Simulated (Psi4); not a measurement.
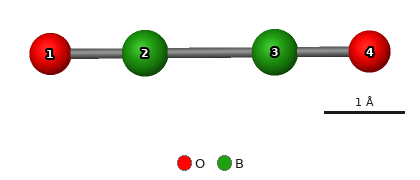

The starting structure (ball-and-stick view, seen on its broad side; atoms are numbered from 1 in the order of the input). Bond lengths as drawn: B–B 1.64 Å and B–O 1.20 Å.

# B$_{2}$O$_{2}$: geometry relaxation (part 1 of 3)

- system: B$_{2}$O$_{2}$ (diboron dioxide)
- method: B3LYP/6-31G, RKS, dispersion D4 (Psi4 1.11)

The geometry comes from this level: PBE0-D4/def2-TZVP.

### Log
```
Psi4 1.11 release

gradient() will perform analytic gradient computation.

   => Loading Basis Set <=

    Name: 6-31G
    Role: ORBITAL
    Keyword: BASIS

   => B3LYP-D4(BJ,EEQ)ATM: Empirical Dispersion <=

        a1 =       0.408680
        a2 =       4.538071
       alp =      16.000000
        s6 =       1.000000
        s8 =       2.029294
        s9 =       1.000000
        ga =       3.000000
        gc =       2.000000
        wf =       6.000000

         ---------------------------------------------------------
                                   SCF
                              RKS Reference
                        1 Threads,   1525 MiB Core
         ---------------------------------------------------------

  ==> Geometry <==

    Molecular point group: c1
    Full point group: C1

    Geometry (in Angstrom), charge = 0, multiplicity = 1:

       Center              X                  Y                   Z               Mass
    ------------   -----------------  -----------------  -----------------  -----------------
         O           -0.743100885192     0.459776808309     1.817640768833    15.994914619570
         B           -0.302310885192     0.187086808309     0.739110768833    11.009305360000
         B            0.302139114808    -0.186903191691    -0.739229231167    11.009305360000
         O            0.743219114808    -0.459903191691    -1.817559231167    15.994914619570

  Running in c1 symmetry.

  Rotational constants: A = 23419425.16908  B =      0.11632  C =      0.11632 [cm^-1]
  Rotational constants: A = 702096703638.59094  B =   3487.12334  C =   3487.12332 [MHz]
  Nuclear repulsion =   66.762222931000380

  Charge       = 0
  Multiplicity = 1
  Electrons    = 26
  Nalpha       = 13
  Nbeta        = 13

  ==> Algorithm <==

  SCF Algorithm Type is DF.
  DIIS enabled.
  MOM disabled.
  Fractional occupation disabled.
  Guess Type is SAD.
  Energy threshold   = 1.00e-08
  Density threshold  = 1.00e-08
  Integral threshold = 1.00e-12

  ==> Primary Basis <==

  Basis Set: 6-31G
    Blend: 6-31G
    Number of shells: 20
    Number of basis functions: 36
    Number of Cartesian functions: 36
    Spherical Harmonics?: false
    Max angular momentum: 1

  ==> DFT Potential <==

   => LibXC <=

    Version 7.1.2

   => Composite Functional: B3LYP-D4BJEEQATM <=

    B3LYP-d4bjeeqatm Hyb-GGA Exchange-Correlation Functional

    Deriv               =              1
    GGA                 =           TRUE
    Meta                =          FALSE

    Exchange Hybrid     =           TRUE
    MP2 Hybrid          =          FALSE

   => Exchange Functionals <=

    0.0800   Slater exchange
    0.7200         Becke 88

   => Exact (HF) Exchange <=

    0.2000               HF

   => Correlation Functionals <=

    0.1900   Vosko, Wilk & Nusair (VWN5_RPA)
    0.8100   Lee, Yang & Parr

   => LibXC Density Thresholds  <==

    XC_HYB_GGA_XC_B3LYP:  1.00E-15

   => Molecular Quadrature <=

    Radial Scheme          =       TREUTLER
    Pruning Scheme         =           NONE
    Nuclear Scheme         =       TREUTLER

    Blocking Scheme        =         OCTREE
    BS radius alpha        =              1
    Pruning alpha          =              1
    Radial Points          =             75
    Spherical Points       =            302
    Total Points           =          84942
    Total Blocks           =            710
    Max Points             =            256
    Max Functions          =             35
    Weights Tolerance      =       1.00E-15

   => Loading Basis Set <=

    Name: (6-31G AUX)
    Role: JKFIT
    Keyword: DF_BASIS_SCF

  ==> Integral Setup <==

  DFHelper Memory: AOs need 0.004 GiB; user supplied 1.042 GiB.
  SCF_SUBTYPE=INCORE selected. In-core MEM_DF algorithm will be used.
  Using in-core AOs.

  ==> MemDFJK: Density-Fitted J/K Matrices <==

    J tasked:                   Yes
    K tasked:                   Yes
    wK tasked:                   No
    Memory [MiB]:              1067
    Algorithm:                 Core
    Schwarz Cutoff:           1E-12
    Mask sparsity (%):       2.6235
    Fitting Condition:        1E-10

   => Auxiliary Basis Set <=

  Basis Set: (6-31G AUX)
    Blend: CC-PVDZ-JKFIT
    Number of shells: 96
    Number of basis functions: 324
    Number of Cartesian functions: 324
    Spherical Harmonics?: false
    Max angular momentum: 3

  Cached 100.0% of DFT collocation blocks in 0.076 [GiB].

  Minimum eigenvalue in the overlap matrix is 4.0236291804E-03.
  Reciprocal condition number of the overlap matrix is 1.0909558922E-03.
    Using symmetric orthogonalization.

  ==> Pre-Iterations <==

  SCF Guess: Superposition of Atomic Densities via on-the-fly atomic UHF (no occupation information).

   -------------------------
    Irrep   Nso     Nmo
   -------------------------
     A         36      36
   -------------------------
    Total      36      36
   -------------------------

  ==> Iterations <==

                           Total Energy        Delta E     RMS |[F,P]|

   @DF-RKS iter SAD:  -199.33179360334142   -1.99332e+02   0.00000e+00
   @DF-RKS iter   1:  -199.83597668844953   -5.04183e-01   2.60061e-02 ADIIS/DIIS
   @DF-RKS iter   2:  -197.57084238587956    2.26513e+00   6.70391e-02 ADIIS/DIIS
   @DF-RKS iter   3:  -200.10120310137589   -2.53036e+00   1.30975e-02 ADIIS/DIIS
   @DF-RKS iter   4:  -200.18185566593269   -8.06526e-02   4.61637e-04 ADIIS/DIIS
   @DF-RKS iter   5:  -200.18197427771605   -1.18612e-04   1.93265e-04 ADIIS/DIIS
   @DF-RKS iter   6:  -200.18199242146338   -1.81437e-05   5.13314e-06 DIIS
   @DF-RKS iter   7:  -200.18199243477599   -1.33126e-08   1.95227e-06 DIIS
   @DF-RKS iter   8:  -200.18199243674343   -1.96744e-09   2.26600e-07 DIIS
   @DF-RKS iter   9:  -200.18199243677142   -2.79954e-11   5.03102e-09 DIIS
  Energy and wave function converged.

  ==> Post-Iterations <==

   Electrons on quadrature grid:
      Ntotal   =   25.9999997084 ; deviation = -2.916e-07

    Orbital Energies [Eh]
    ---------------------

    Doubly Occupied:

       1A    -19.196716     2A    -19.196711     3A     -6.835084
       4A     -6.834626     5A     -1.048706     6A     -1.047333
       7A     -0.530775     8A     -0.449826     9A     -0.437332
      10A     -0.413383    11A     -0.413383    12A     -0.390758
      13A     -0.390758

    Virtual:

      14A     -0.083515    15A     -0.083515    16A      0.049911
      17A      0.117430    18A      0.117430    19A      0.162287
      20A      0.318821    21A      0.371540    22A      0.371540
      23A      0.446161    24A      0.446161    25A      0.469504
      26A      0.793142    27A      0.803111    28A      0.895629
      29A      0.923256    30A      0.938637    31A      0.938637
      32A      1.084033    33A      1.084033    34A      1.168920
      35A      1.817779    36A      1.834001

    Final Occupation by Irrep:
              A
    DOCC [    13 ]
    NA   [    13 ]
    NB   [    13 ]

  @DF-RKS Final Energy:  -200.18199243677142

   => Energetics <=

    Nuclear Repulsion Energy =             66.7622229310003803
    One-Electron Energy =                -404.8023841783337957
    Two-Electron Energy =                 158.3101778760397167
    DFT Exchange-Correlation Energy =     -20.4484054600260166
    Empirical Dispersion Energy =          -0.0036036054517204
    VV10 Nonlocal Energy =                  0.0000000000000000
    Total Energy =                       -200.1819924367714236

Computation Completed

Properties will be evaluated at   0.000000,   0.000000,   0.000000 [a0]

Properties computed using the SCF density matrix

 Multipole Moments:

 ------------------------------------------------------------------------------------
     Multipole            Electronic (a.u.)      Nuclear  (a.u.)        Total (a.u.)
 ------------------------------------------------------------------------------------

 L = 1.  Multiply by 2.5417464519 to convert [e a0] to [Debye]
 Dipole X            :         -0.0003885            0.0001644           -0.0002241
 Dipole Y            :          0.0004155           -0.0001757            0.0002398
 Dipole Z            :         -0.0002695            0.0001134           -0.0001561
 Magnitude           :                                                    0.0003634

 ------------------------------------------------------------------------------------

	total time  =          3 seconds =       0.05 minutes

         ------------------------------------------------------------
                                   SCF GRAD
         ------------------------------------------------------------

  ==> Geometry <==

    Molecular point group: c1
    Full point group: C1

    Geometry (in Angstrom), charge = 0, multiplicity = 1:

       Center              X                  Y                   Z               Mass
    ------------   -----------------  -----------------  -----------------  -----------------
         O           -0.743100885192     0.459776808309     1.817640768833    15.994914619570
         B           -0.302310885192     0.187086808309     0.739110768833    11.009305360000
         B            0.302139114808    -0.186903191691    -0.739229231167    11.009305360000
         O            0.743219114808    -0.459903191691    -1.817559231167    15.994914619570

  Nuclear repulsion =   66.762222931000380

  ==> Basis Set <==

  Basis Set: 6-31G
    Blend: 6-31G
    Number of shells: 20
    Number of basis functions: 36
    Number of Cartesian functions: 36
    Spherical Harmonics?: false
    Max angular momentum: 1

  ==> DFJKGrad: Density-Fitted SCF Gradients <==

    Gradient:                    1
    J tasked:                  Yes
    K tasked:                  Yes
    wK tasked:                  No
    Integrals threads:           1
    Memory [MiB]:             1144
    Schwarz Cutoff:          1E-12
    Fitting Condition:       1E-10

   => Auxiliary Basis Set <=

  Basis Set: (6-31G AUX)
    Blend: CC-PVDZ-JKFIT
    Number of shells: 96
    Number of basis functions: 324
    Number of Cartesian functions: 324
    Spherical Harmonics?: false
    Max angular momentum: 3

   => Molecular Quadrature <=

    Radial Scheme          =       TREUTLER
    Pruning Scheme         =           NONE
    Nuclear Scheme         =       TREUTLER

    Blocking Scheme        =         OCTREE
    BS radius alpha        =              1
    Pruning alpha          =              1
    Radial Points          =             75
    Spherical Points       =            302
    Total Points           =          84942
    Total Blocks           =            710
    Max Points             =            256
    Max Functions          =             35
    Weights Tolerance      =       1.00E-15

  -Total Gradient:
     Atom            X                  Y                   Z
    ------   -----------------  -----------------  -----------------
       1        0.014623368287    -0.009047223802    -0.035770512559
       2       -0.018880380580     0.011680027134     0.046181604662
       3        0.018885482440    -0.011684634911    -0.046183965659
       4       -0.014628576610     0.009051945176     0.035772801578

	total time  =          0 seconds =       0.00 minutes

    			-----------------------------------------

    			 OPTKING 3.0: for geometry optimizations

    			        with contributions from

    			-----------------------------------------

	                            ===> Fragment 1 <==

	 Z (Atomic Numbers)          Masses                          Geom
	       8.000000            15.994915         -1.40425716  0.86885225  3.43484325
	       5.000000            11.009305         -0.57128478  0.35354283  1.39671693
	       5.000000            11.009305          0.57096018 -0.35319584 -1.39694079
	       8.000000            15.994915          1.40448058 -0.86909108 -3.43468916

	 - Coordinate -           - BOHR/RAD -       - ANG/DEG -
	 R(1,2)           =         2.261271           1.196613
	 R(2,3)           =         3.099795           1.640341
	 R(3,4)           =         2.261266           1.196610
	 L(1,2,3)         =         3.141407         179.989385
	 l(1,2,3)         =         3.141593         180.000000
	 L(2,3,4)         =         3.141384         179.988068
	 l(2,3,4)         =         3.141593         180.000000

	        --- Internal Coordinate Step in ANG or DEG, aJ/ANG or AJ/DEG ---
	-------------------------------------------------------------------------------
	           Coordinate      Previous         Force          Change          New
	           ----------      --------        ------          ------        ------
	               R(1,2)       1.19661        0.32699        0.01965       1.21626
	               R(2,3)       1.64034       -0.09517       -0.02836       1.61198
	               R(3,4)       1.19661        0.32703        0.01965       1.21626
	             L(1,2,3)     179.98938        0.00000        0.00243     179.99181
	             l(1,2,3)     180.00000        0.00000        0.00009     180.00009
	             L(2,3,4)     179.98807        0.00000        0.00285     179.99092
	             l(2,3,4)     180.00000       -0.00000       -0.00008     179.99992
	-------------------------------------------------------------------------------

	                                 ==> Convergence Check <==

	Measures of convergence in internal coordinates in au.

	Criteria marked as inactive (o), active & met (*), and active & unmet ( ).

	----------------------------------------------------------------------------------------------~
	   Step    Total Energy     Delta E     Max Force     RMS Force      Max Disp      RMS Disp   ~
	----------------------------------------------------------------------------------------------~
	  Convergence Criteria     1.00e-06 *    3.00e-04 *             o    1.20e-03 *             o~
	----------------------------------------------------------------------------------------------~
	     1    -200.18199244   -2.00e+02      3.97e-02      2.17e-02 o    5.36e-02      2.84e-02 o  ~
	----------------------------------------------------------------------------------------------

Next Geometry in Ang
	Fragment 1 (Ang)

	    O  -0.7451325310   0.4610399848   1.8225591749
	    B  -0.2970699823   0.1838397084   0.7263438498
	    B   0.2969299067  -0.1836901196  -0.7264394960
	    O   0.7452190657  -0.4611323404  -1.8225004534

    Structure for next step:
    Molecular point group: c1
    Full point group: C1

    Geometry (in Angstrom), charge = 0, multiplicity = 1:

    O           -0.745129605182     0.461036843677     1.822561281070
    B           -0.297067056461     0.183836567219     0.726345956042
    B            0.296932832542    -0.183693260714    -0.726437389767
    O            0.745221991552    -0.461135481595    -1.822498347205

gradient() will perform analytic gradient computation.

  ==> Geometry <==

    Molecular point group: c1
    Full point group: C1

    Geometry (in Angstrom), charge = 0, multiplicity = 1:

       Center              X                  Y                   Z               Mass
    ------------   -----------------  -----------------  -----------------  -----------------
         O           -0.745129605182     0.461036843677     1.822561281070    15.994914619570
         B           -0.297067056461     0.183836567219     0.726345956042    11.009305360000
         B            0.296932832542    -0.183693260714    -0.726437389767    11.009305360000
         O            0.745221991552    -0.461135481595    -1.822498347205    15.994914619570

  Running in c1 symmetry.

  Rotational constants: A = 38588717.33143  B =      0.11616  C =      0.11616 [cm^-1]
  Rotational constants: A = 1156860641985.80029  B =   3482.33958  C =   3482.33957 [MHz]
  Nuclear repulsion =   66.355812150292664

  Charge       = 0
  Multiplicity = 1
  Electrons    = 26
  Nalpha       = 13
  Nbeta        = 13

  ==> Algorithm <==

  SCF Algorithm Type is DF.
  DIIS enabled.
  MOM disabled.
  Fractional occupation disabled.
  Guess Type is READ.
  Energy threshold   = 1.00e-08
  Density threshold  = 1.00e-08
  Integral threshold = 1.00e-12

   => Molecular Quadrature <=

    Radial Scheme          =       TREUTLER
    Pruning Scheme         =           NONE
    Nuclear Scheme         =       TREUTLER

    Blocking Scheme        =         OCTREE
    BS radius alpha        =              1
    Pruning alpha          =              1
    Radial Points          =             75
    Spherical Points       =            302
    Total Points           =          84946
    Total Blocks           =            714
    Max Points             =            256
    Max Functions          =             35
    Weights Tolerance      =       1.00E-15

   => Loading Basis Set <=

    Name: 6-31G
    Role: ORBITAL
    Keyword: BASIS

  Reading orbitals from file scr/output.180.npy, no projection.

  ==> MemDFJK: Density-Fitted J/K Matrices <==

    J tasked:                   Yes
    K tasked:                   Yes
    wK tasked:                   No
    Memory [MiB]:              1066
    Algorithm:                 Core
    Schwarz Cutoff:           1E-12
    Mask sparsity (%):       2.9321
    Fitting Condition:        1E-10

   => Auxiliary Basis Set <=

  Basis Set: (6-31G AUX)
    Blend: CC-PVDZ-JKFIT
    Number of shells: 96
    Number of basis functions: 324
    Number of Cartesian functions: 324
    Spherical Harmonics?: false
    Max angular momentum: 3

  Cached 100.0% of DFT collocation blocks in 0.076 [GiB].

  Minimum eigenvalue in the overlap matrix is 3.6529888151E-03.
  Reciprocal condition number of the overlap matrix is 9.8832998231E-04.
    Using symmetric orthogonalization.

  ==> Pre-Iterations <==

  SCF Guess: Orbitals guess was supplied from a previous computation.

   -------------------------------------------------------
    Irrep   Nso     Nmo     Nalpha   Nbeta   Ndocc  Nsocc
   -------------------------------------------------------
     A         36      36      13      13      13       0
   -------------------------------------------------------
    Total      36      36      13      13      13       0
   -------------------------------------------------------

  ==> Iterations <==

                           Total Energy        Delta E     RMS |[F,P]|
```

Time and hardware: the Psi4 run behind this (4 atoms in its input) took 8.7 s of wall time on one thread of Intel Xeon at 2.6 GHz (Ice Lake). Command: `psi4 -n 1 b2o2.in b2o2.out`. The host was shared with other jobs, which can slow a run.
